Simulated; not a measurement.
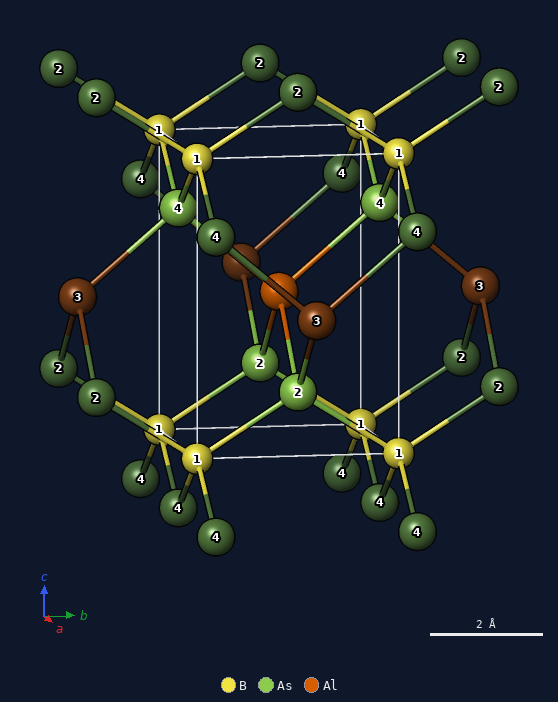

Fig. 1: The structure (ball-and-stick view of the cell of the calculation, seen slightly off an axis; neighbours outside the cell are drawn fainter; atoms are numbered from 1 in the order of the input). An atom can appear more than once, as a periodic image.

# AlBAs$_{2}$: single-point calculation

The run: single-point calculation of AlBAs$_{2}$ (4 atoms in the cell). Method and program: DFT, PBEsol, plane waves, PAW, no spin polarisation.

The structure was built on a prototype by a generator; it need not be a known phase. Some settings of this run were made unusual or wrong on purpose. The geometry comes from this level: r2SCAN. Figures and captions count atoms from 1; the log counts them from 0 in places.

What the program printed:
```
Engine: dft, aarch64-unknown-linux-gnu
Pseudopotentials: kind: paw
Pseudopotential: B, paw, valence charge 3, recommended cutoff 420 eV (normal), B.paw
Pseudopotential: As, paw, valence charge 15, recommended cutoff 420 eV (normal), As.paw
Pseudopotential: Al, paw, valence charge 3, recommended cutoff 420 eV (normal), Al.paw
Functional definition: PBEsol
  exchange = pbesol_x
  correlation = pbesol_c
Crystal: 4 atoms, lattice volume = 72.545 Å³
Basis set: ecut = 420 eV, 1403 PW (Γ)
Bands: 22, of which v1, the nominal top of the filled ones, is band 18 counted from 1 (17 counted from 0)
Symmetry: 8 space group operations
Space group: P-4m2 (ITA 115), of the structure as read, at distance tolerance 4.2e-5 Å
k-points: 1
Non-local potential: B, projectors of the file, l = 0: 2, l = 1: 2, l = 2: 1
Non-local potential: As, projectors of the file, l = 0: 2, l = 1: 2, l = 2: 3, l = 3: 1
Non-local potential: Al, projectors of the file, l = 0: 2, l = 1: 2, l = 2: 1
PAW form: soft (Blöchl's): semilocal exchange-correlation on the pseudo side does not see the compensation charge
PAW frozen core: B, regenerated for the run's functional, and the local potential with it (the file was generated under x = pbe(κ = 0.804, μ = 0.2195149727645171), c = pbe(β = 0.06672455060314922))
PAW frozen core: As, regenerated for the run's functional, and the local potential with it (the file was generated under x = pbe(κ = 0.804, μ = 0.2195149727645171), c = pbe(β = 0.06672455060314922))
PAW frozen core: Al, regenerated for the run's functional, and the local potential with it (the file was generated under x = pbe(κ = 0.804, μ = 0.2195149727645171), c = pbe(β = 0.06672455060314922))
PAW one-centre angular grid: B, 110 points (default); XC on 64 Gauss nodes
PAW one-centre angular grid: As, 590 points (default); XC on 64 Gauss nodes
PAW one-centre angular grid: Al, 110 points (default); XC on 64 Gauss nodes
Initial density: superposition of atomic densities (neutral atoms: chi_scale 0, normalization atom), corrected by the library's trained network
Initial wavefunctions: pseudopotential atomic-orbital guess
Functional: x = pbesol(κ = 0.804, μ = 0.12345679012345678), c = pbesol(β = 0.046)
SCF iter   1: F=—  HF=-10288.105227 eV  |F-HF|=—  |Δ(HF+E_count)|=         —  Δρ=4.19e-2  dr2=1.69e0  ethr=1.77e-3  ⟨swp⟩=5.0  Hψ=89  notcnv=0  defer=2
preconditioner: auto → Resta (q_TF=auto, 2.428 Å⁻¹)  ε∞=7.5  [insulator: Δε(μ)=0.672 eV  Ē_g=6.854 eV  n_scr=20 (ndim 8)  ℏωp=17.4 eV  f_vac=0.002  ε∞_Penn≈7.5]
SCF iter   2: F=—  HF=-10287.812357 eV  |F-HF|=—  |Δ(HF+E_count)|=   2.93e-1  Δρ=2.27e-2  dr2=4.37e-1  ethr=1.77e-3  ⟨swp⟩=2.0  Hψ=35  notcnv=0  defer=2
SCF iter   3: F=—  HF=-10287.749552 eV  |F-HF|=—  |Δ(HF+E_count)|=   6.28e-2  Δρ=1.06e-2  dr2=1.12e-1  ethr=1.21e-3  ⟨swp⟩=2.0  Hψ=29  notcnv=0  defer=2
SCF iter   4: F=—  HF=-10287.742159 eV  |F-HF|=—  |Δ(HF+E_count)|=   7.39e-3  Δρ=2.44e-3  dr2=6.02e-3  ethr=3.12e-4  ⟨swp⟩=3.0  Hψ=42  notcnv=0  defer=2
SCF iter   5: F=—  HF=-10287.748378 eV  |F-HF|=—  |Δ(HF+E_count)|=   6.22e-3  Δρ=7.57e-4  dr2=5.02e-4  ethr=1.67e-5  ⟨swp⟩=3.0  Hψ=42  notcnv=0  defer=2
SCF iter   6: F=—  HF=-10287.749361 eV  |F-HF|=—  |Δ(HF+E_count)|=   9.83e-4  Δρ=2.79e-4  dr2=5.14e-5  ethr=1.39e-6  ⟨swp⟩=2.0  Hψ=42  notcnv=0  defer=2
SCF iter   7: F=—  HF=-10287.749489 eV  |F-HF|=—  |Δ(HF+E_count)|=   1.29e-4  Δρ=9.08e-5  dr2=7.87e-6  ethr=1.43e-7  ⟨swp⟩=2.0  Hψ=42  notcnv=0  defer=2
SCF iter   8: F=—  HF=-10287.749500 eV  |F-HF|=—  |Δ(HF+E_count)|=   1.06e-5  Δρ=1.72e-5  dr2=2.86e-7  ethr=2.19e-8  ⟨swp⟩=2.0  Hψ=31  notcnv=0
SCF iter   9: F=—  HF=-10287.749498 eV  |F-HF|=—  |Δ(HF+E_count)|=   1.84e-6  Δρ=4.84e-6  dr2=3.01e-8  ethr=7.94e-10  ⟨swp⟩=2.0  Hψ=30  notcnv=0
SCF iter  10: F=—  HF=-10287.749498 eV  |F-HF|=—  |Δ(HF+E_count)|=   3.20e-8  Δρ=1.52e-6  dr2=2.01e-9  ethr=8.36e-11  ⟨swp⟩=2.0  Hψ=30  notcnv=0
SCF iter  11: F=—  HF=-10287.749498 eV  |F-HF|=—  |Δ(HF+E_count)|=   4.18e-9  Δρ=4.15e-7  dr2=1.83e-10  ethr=5.59e-12  ⟨swp⟩=2.0  Hψ=40  notcnv=0
SCF iter  12: F=—  HF=-10287.749498 eV  |F-HF|=—  |Δ(HF+E_count)|=  2.36e-10  Δρ=1.15e-7  dr2=1.36e-11  ethr=1.00e-12  ⟨swp⟩=2.0  Hψ=28  notcnv=0
SCF iter  13: F=-10287.749498 eV  HF=-10287.749498 eV  |F-HF|=0.00e0  |Δ(HF+E_count)|=  1.64e-11  Δρ=2.94e-8  dr2=7.25e-13  ethr=1.00e-12  ⟨swp⟩=4.0  Hψ=73  notcnv=0
SCF 1 converged in 13 iterations: F = -10287.749498 eV  dr2 = 7.25e-13
  greatest PAW one-centre occupation: 0.999 electrons in one spin orbital (limit 2), on the As atom at site 1 (counted from 0), in its partial waves of l = 2
```

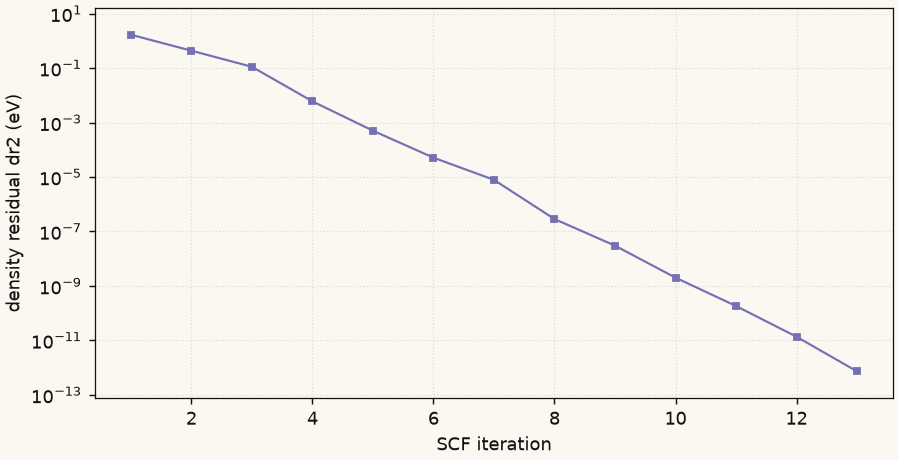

Fig. 2: Convergence of the self-consistent field: density residual dr2 against the SCF iteration. The residual falls at every step.

```
NSCF: frozen V_eff on 1 k-points
Optics k sum: 0 of 1 k-points
Optics k sum: 1 of 1 k-points
Optics k sum: 0 of 1 k-points
Optics k sum: 1 of 1 k-points
Optics k sum: 0 of 1 k-points
Optics k sum: 1 of 1 k-points
NSCF: frozen V_eff on 1 k-points
Optics k sum: 0 of 1 k-points
Optics k sum: 1 of 1 k-points
Optics k sum: 0 of 1 k-points
Optics k sum: 1 of 1 k-points
Optics k sum: 0 of 1 k-points
Optics k sum: 1 of 1 k-points
NSCF: frozen V_eff on 1 k-points
Optics k sum: 0 of 1 k-points
Optics k sum: 1 of 1 k-points
Optics k sum: 0 of 1 k-points
Optics k sum: 1 of 1 k-points
Optics k sum: 0 of 1 k-points
Optics k sum: 1 of 1 k-points
WARN: output.optics: on 37 of the rows wanted, those up to 34.164 eV, the energy-loss function is not bounded in the bands left out, and is left empty along some axis. In full: what the bands over the 93 summed would add to eps1, eps2 and the energy-loss function is held between a lower and an upper bound (8 Lanczos steps). eps1, eps2 and their loss function (loss_summed_bands) are given on every row as the summed bands alone make them. Along an axis, on a row where the two bounds hold the loss function to about 1 % of the greater of itself and 0.5 % of |1/eps|, its cell (loss_completed) is given, with the completed eps1 and eps2 that it is formed of (a cell that is left empty reads nan in the table and null in the record). The two bounds hold it so along every axis on 264 of the 301 rows up to 15.000 eV; on the other 37, the lowest at 13.200 eV, those cells are left empty along some axis; the steps ended with no row wanted left that a further step could bound, as where the summed bands' own error is too great, or, of a sum inside the cells of its k-points, where these part, or are assumed to part, too far in what the bands left out add (a denser output.optics.nscf_kmesh narrows that). The run works to bound the rows up to 34.164 eV and no higher ones: a peak of the loss function over that energy may be left empty with no warning. To have the run work for it, set output.optics.bands.spectra_wanted_up_to to a higher energy. To bound the rows up to 34.164 eV, whichever of them the table shows (the first pass's bands fell short of that, or broke a premise of the two bounds), the run solved the spectra's band pass at 76, 84 and 93 bands: the last count reaches them. perfect_screening_sum, loss_f_sum_n_eff and, beside carriers, perfect_screening_limit are those of loss_summed_bands: over the bounded function the two sums would run over rows that are not all bounded, and lack what the bands left out lay past the top of the energy grid. Bounded is said of the bands left out alone, which are those that the basis at basis.ecutwfc holds: it says nothing of that cutoff, of the k-point mesh, of what the sum inside its cells errs by (eps2_relative_error), of the factors of all_electron_strengths, nor of how far the SCF is converged. The bands left out are taken at the k-points, and what their mean over the points' cells stands off that by is in neither bound: what is assumed of it, which the test of a row counts in, is 0.49 % of |eps| at the most among the values given; a lone k-point or star has no spread of its own, and two or three are taken to part by no less than one; an output.optics.nscf_kmesh whose points fall into four stars or more gives its own (unshifted, two points a side of a simple cubic cell, which gave two of 64 atoms their empty rows back, and three of a face- or body-centred one)
SCF converged after 13 iterations
Free energy (F): -10287.749498 eV
Harris-Foulkes:  -10287.749498 eV  (|F-HF|=0.00e0)
Internal energy: -10287.749498 eV  (E = F + TS)
E sigma→0 (E₀):  -10287.749498 eV
Fermi energy:    9.126912 eV
--- Per-component energies (eV) ---
  E_band       = -443.185607
  E_kinetic    = 303.335494
  E_local      = -3998.078592  (includes V_loc(G=0)·N_el)
  E_nonlocal   = -1314.070925
  E_hartree    = 2174.169724
  E_xc         = -229.073585
  E_vxc        = -226.640441  (∫ρ·V_xc dr)
  E_paw        = -4123.445853  (= ΣΔE_a)
  E_vpaw       = 443.929400  (= ΣTr[D̂ρ^β])
  E_aug_tail   = 0.000007  (compensation charges beyond the density's cutoff)
  E_ewald      = -3102.552476
  E_core_change = 1.966707  (= ΣΔE_core)
  E_smearing   = -0.000000  (= −TS)
  E_closure    = 0.000000  (closes the sum)
  Σ components = -10287.749498   (vs F -10287.749498, Δ=0.00e0)
--- Band table (eV) ---
  k-point 0: bands = ["-25.5763", "-25.5734", "-25.5526", "-25.5526", "-25.5064", "-25.5064", "-25.4193", "-25.4163", "-25.4014", "-25.3980", "-4.6939", "-1.6543", "1.5556", "5.5778", "5.5778", "8.6933", "9.1269", "9.1269", "9.5994", "9.8010", "12.0282", "12.0415"]
```

File optics_head.txt:
```
# E[eV]	eps2_xx	eps2_yy	eps2_zz	eps2_xy	eps2_xz	eps2_yz	eps1_xx	eps1_yy	eps1_zz	eps1_xy	eps1_xz	eps1_yz	loss_summed_bands_xx	loss_summed_bands_yy	loss_summed_bands_zz	eps1_completed_xx	eps1_completed_yy	eps1_completed_zz	eps2_completed_xx	eps2_completed_yy	eps2_completed_zz	loss_completed_xx	loss_co
# format = dft-optics/6
# eps_inf(xx yy zz) = 10.429095 10.429095 11.143596
# eps_inf_bands = all
# eps_inf_summed_bands(xx yy zz) = 10.409666 10.409666 11.124630
# eps_inf_completed(xx yy zz) = 10.429095 10.429095 11.143596
# k_sum = mesh_cells
# eps2_relative_error = 0.0901
# eps_inf_relative_error = 0.0365
# f_sum_n_eff(xx yy zz) = 20.325885 20.325885 20.228139 of n_electrons = 36.000000
# f_sum_n_eff_momentum_only(xx yy zz) = 16.907654 16.907654 17.148732
# loss_f_sum_n_eff(xx yy zz) = 23.189030 23.189030 23.183616
# perfect_screening_sum(xx yy zz) = 0.903935 0.903935 0.910109
# perfect_screening_sum_on_rows(xx yy zz) = 0.903935 0.903935 0.910109
# the maxima of the summed bands' own loss function (the loss_summed_bands columns) are measured between the rows too: peak_sampling_summed_bands says what part of their heights the rows count for, and missed_extrema_summed_bands lists those of which they count for under four fifths, the half width
# peak_sampling_summed_bands_xx(least_part_sampled least_sampled_at_ev n_extrema n_missed) = 9.963955e-1 14.174862333713154 22 0
# peak_sampling_summed_bands_yy(least_part_sampled least_sampled_at_ev n_extrema n_missed) = 9.963955e-1 14.174862333713154 22 0
# peak_sampling_summed_bands_zz(least_part_sampled least_sampled_at_ev n_extrema n_missed) = 9.927255e-1 4.872751255740105 19 0
# peak_sampling_completed and missed_extrema_completed say the same of the loss function that is bounded in the bands left out (the loss_completed columns), of its maxima between two points that are bounded alone
# peak_sampling_completed_xx(least_part_sampled least_sampled_at_ev n_extrema n_missed) = 9.984239e-1 10.015577701306231 19 0
# peak_sampling_completed_yy(least_part_sampled least_sampled_at_ev n_extrema n_missed) = 9.984239e-1 10.015577701306235 19 0
# peak_sampling_completed_zz(least_part_sampled least_sampled_at_ev n_extrema n_missed) = 9.927733e-1 4.872671262021416 17 0
# n_bands = 93
# n_bands_set_by = photon_energy
# the loss_summed_bands columns' heights are not shown to be converged in n_bands (drawn for output.optics.bands)
# valid_up_to_ev = 35.798826
# least_direct_gap_ev = 4.724498e-1 at k(fractional) = 0.000000 0.000000 0.000000, k_point = 0, channel = 0, bands = 17 18 (counted from 0)
# evaluated_top_ev = 91.800000
# all_electron_strengths = true
# band_completion = completed
# the eps1, eps2 and loss_summed_bands columns, and eps_inf_summed_bands or eps1_interband_at_0, are the summed bands' own on every row. eps_inf is eps_inf_completed where that is given along all three axes. loss_summed_bands is the loss function of that eps1 and eps2 (beside carriers the total's).
# response = whole
# tolerance = 0.01
# method = lanczos_chains
# lanczos_steps = 8
# chains_run = together
# ended_by = wanted_rows_settled
# boundable_up_to_ev = 35.798826
# wanted_up_to_ev = 34.163752
# the run works to bound the rows up to wanted_up_to_ev and no higher ones, so that a peak of the completed columns over that energy may read nan with no warning: a higher spectra_wanted_up_to under output.optics.bands (a deck at auto types it in the place of auto) has the run work for it too
# change_inside_cells = 0.0049 (assumed)
# the bands left out are taken at the k-points, and what their mean over the points' cells stands off that by is in neither bound: this much, as a part of |eps| at the most among the values given, which the test of a row counts in (under method = linear_solves it holds an estimate of how far a sum a
# bound_at_0(xx yy zz) = bounded bounded bounded
# rows_by_bound_xx(bounded bounds_too_wide limited_by_band_error limited_by_mesh_spread above_boundable_range not_finite) = 264 0 0 37 0 0
# rows_by_bound_yy(bounded bounds_too_wide limited_by_band_error limited_by_mesh_spread above_boundable_range not_finite) = 264 0 0 37 0 0
# rows_by_bound_zz(bounded bounds_too_wide limited_by_band_error limited_by_mesh_spread above_boundable_range not_finite) = 267 0 0 34 0 0
# bounded_ranges_ev_xx = 0.000000-13.150000
# bounded_ranges_ev_yy = 0.000000-13.150000
# bounded_ranges_ev_zz = 0.000000-13.300000
```

The run was set up as follows.

Input:
```yaml
crystal:
  lattice:
    - [3.6608835434, 0.0, 0.0]
    - [0.0, 3.6608835434, 0.0]
    - [0.0, 0.0, 5.4129837993]
  atoms:
    - { symbol: B, position: [0.0, 0.0, 0.0] }
    - { symbol: As, position: [0.0, 0.5, 0.2128693898] }
    - { symbol: Al, position: [0.5, 0.5, 0.5] }
    - { symbol: As, position: [0.5, 0.0, 0.7871306102] }
kpoints:
  mp_grid: { grid: [1, 1, 1] }
hamiltonian:
  xc: pbesol
scf:
  occupations: { method: fixed }
output:
  optics:
    e_range: [0, 15]
    de: 0.05
    sigma: 0.05
    scissors: 1.0
    scheme: gaussian
    bands: auto
```

Launched with:
```bash
dft run input.yaml --threads 4 --pin off --max-ram 3686MiB --backend cpu --events-out ev --progress --plain --runs-dir out
```

What the run reported:

| quantity | value |
| --- | --- |
| outcome | converged |
| space group (tolerance 0.01 Å) | P-4m2 (115) |
| electrons treated | 36 |
| free energy | −10287.7495 eV |
| Fermi energy | 9.127 eV |
| gap on the k-point mesh | 0.47 eV |
| hardware | 4 threads of Arm Neoverse N1, 24 GiB of memory available, shared host |
| wall time | 34 s (CPU time 2.1 min) |
| peak memory | 0.66 GiB |

What went wrong:

Some settings of this run were drawn to be unusual or wrong. It converged; results that depend on the unusual settings are not reference values. So coarse a mesh can miss the band edges, so the true gap of this method can be much smaller, or zero.
